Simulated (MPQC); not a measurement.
# LiSH (SMILES [Li][SH]) at PBE0-1/3/pcseg-0

Aim: the vertical singlet–triplet gap of LiSH at PBE0-1/3/pcseg-0, from 2 runs. 

The calculation is run with MPQC 2.3.1.

4 further runs of the same task are left out: 2 that didn't finish, 2 set aside as unsound or not needed.

### Step 1. The structure to begin with

LiSH has 3 atoms, charge 0, and is taken as a singlet. As SMILES, `[Li][SH]`. The shape comes from GFN2-xTB, which is rough for such elements, and wasn't checked as a minimum.

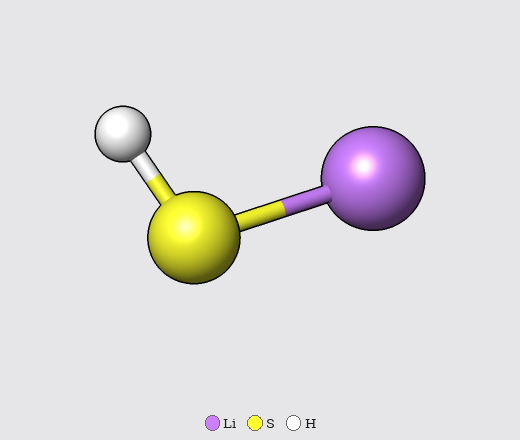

Viewed from a chosen angle; lithium purple, sulfur yellow, hydrogen white.

### Step 2. The energy at PBE0-1/3/pcseg-0

Contents of input.in:

```
% emacs should use -*- KeyVal -*- mode
molecule<Molecule>: (
    symmetry = c1
    unit = bohr
    { atoms geometry } = {
        Li [ 1.97706927    -2.10882097     0.83805574 ]
        S  [ -1.20950031    -0.14823012    -0.67340390 ]
        H  [ -0.76756896     2.25706999    -0.16465184 ]
    }
)
basis<GaussianBasisSet>: (
    name = "pcseg-0"
    molecule = $:molecule
    basisdir = "."
    puream = yes
)
mpqc: (
    checkpoint = no
    savestate = no
    restart = no
    do_energy = yes
    do_gradient = no
    optimize = no
    mole<CLKS>: (
        molecule = $:molecule
        basis = $:basis
        total_charge = 0
        memory = 1000000000
        print_evals = yes
        print_npa = yes
        maxiter = 100
        functional<SumDenFunctional>: (
            a0 = 0.3333333333
            coefs = [ 0.6666666667 1 ]
            funcs: [ <PBEXFunctional>: () <PBECFunctional>: () ]
        )
        integrator<RadialAngularIntegrator>: ( grid = xfine )
        guess_wavefunction<ExtendedHuckelWfn>: (
            molecule = $:molecule
            total_charge = 0
            multiplicity = 1
            basis<GaussianBasisSet>: (
                name = "STO-3G"
                molecule = $:molecule
            )
        )
    )
)
```

The basis set pcseg-0 is read from a file made from the Basis Set Exchange's data (not shown).

The run is started by

```sh
$ mpqc input.in > input.out
```

The log of the run:

```text
MPQC: Massively Parallel Quantum Chemistry
[...]
  CLSCF::init: total charge = 0
[...]
  nbasis = 21
[...]
  Integrated electron density error = 0.006304290693
  iter     1 energy = -399.7413145145 delta = 3.59291e-01
  Integrated electron density error = 0.003467688790
  iter     2 energy = -405.6553351819 delta = 1.63728e-01
[...]
  Integrated electron density error = 0.000013055201
  iter     8 energy = -405.6968556706 delta = 5.01472e-05
  Integrated electron density error = 0.000013055241
  iter     9 energy = -405.6968556723 delta = 7.91232e-06
  Integrated electron density error = 0.000013055249
  iter    10 energy = -405.6968556718 delta = 7.36623e-06
  Integrated electron density error = 0.000013055590
  iter    11 energy = -405.6968556736 delta = 1.30566e-06
[...]
  LUMO is    11   A =  -0.043568
  total scf energy = -405.6968556736
Value of the MolecularEnergy: -405.6968556736
[...]
        symmetry = c1
[...]
```

Run time: 1.7 s. Hardware: 1 thread of Arm Neoverse V1, shared host.

### Step 3. The triplet at the same level

Contents of job.in:

```
% emacs should use -*- KeyVal -*- mode
molecule<Molecule>: (
    symmetry = c1
    unit = bohr
    { atoms geometry } = {
        Li [ 1.97706927 -2.10882097 0.83805574 ]
        S  [ -1.20950031 -0.14823012 -0.67340390 ]
        H  [ -0.76756896 2.25706999 -0.16465184 ]
    }
)
basis<GaussianBasisSet>: (
    name = "pcseg-0"
    molecule = $:molecule
    basisdir = "."
    puream = yes
)
mpqc: (
    checkpoint = no
    savestate = no
    restart = no
    do_energy = yes
    do_gradient = no
    optimize = no
    mole<UKS>: (
        molecule = $:molecule
        basis = $:basis
        total_charge = 0
        multiplicity = 3
        memory = 1000000000
        print_evals = yes
        print_npa = yes
        maxiter = 100
        functional<SumDenFunctional>: (
            a0 = 0.3333333333
            coefs = [ 0.6666666667 1 ]
            funcs: [ <PBEXFunctional>: () <PBECFunctional>: () ]
        )
        integrator<RadialAngularIntegrator>: ( grid = xfine )
        guess_wavefunction<ExtendedHuckelWfn>: (
            molecule = $:molecule
            total_charge = 0
            multiplicity = 3
            basis<GaussianBasisSet>: (
                name = "STO-3G"
                molecule = $:molecule
            )
        )
    )
)
```

The basis set pcseg-0 is read from a file made from the Basis Set Exchange's data (not shown).

The run is started by

```sh
$ mpqc job.in > job.out
```

The log of the run:

```text
MPQC: Massively Parallel Quantum Chemistry
[...]
  USCF::init: total charge = 0
[...]
  Integrated electron density error = 0.003438533636
  iter     1 energy = -398.9914538820 delta = 4.51049e-01
  Integrated electron density error = 0.003247373876
  iter     2 energy = -405.4413602576 delta = 3.11547e-01
[...]
  Integrated electron density error = 0.000012751946
  iter    29 energy = -405.5668300618 delta = 3.74245e-06
  Integrated electron density error = 0.000012751953
  iter    30 energy = -405.5668300619 delta = 2.78943e-06
  Integrated electron density error = 0.000012751979
  iter    31 energy = -405.5668300671 delta = 7.44710e-06
  Integrated electron density error = 0.000012752022
  iter    32 energy = -405.5668300672 delta = 1.67966e-06
[...]
  <S^2>      = 2.000876
  total scf energy = -405.5668300672
Value of the MolecularEnergy: -405.5668300672
[...]
        symmetry = c1
[...]
        nbasis = 21
[...]
      nalpha = 11
      nbeta = 9
[...]
```

Run time: 5.4 s. Hardware: 1 thread of Arm Neoverse V1, shared host.

### Step 4. Summary of results

Level: PBE0-1/3/pcseg-0.

| quantity | value |
| --- | --- |
| singlet: total energy | -405.69686 Eh |
| singlet: HOMO energy | -5.89 eV |
| singlet: LUMO energy | -1.19 eV |
| singlet: HOMO–LUMO gap | 4.70 eV |
| triplet: total energy | -405.56683 Eh |
| triplet: ⟨S²⟩ | 2.001 |
| vertical energy of the triplet above the singlet | 3.538 eV |

What this shows: At this shape the triplet lies 3.54 eV (341 kJ/mol) above the singlet.
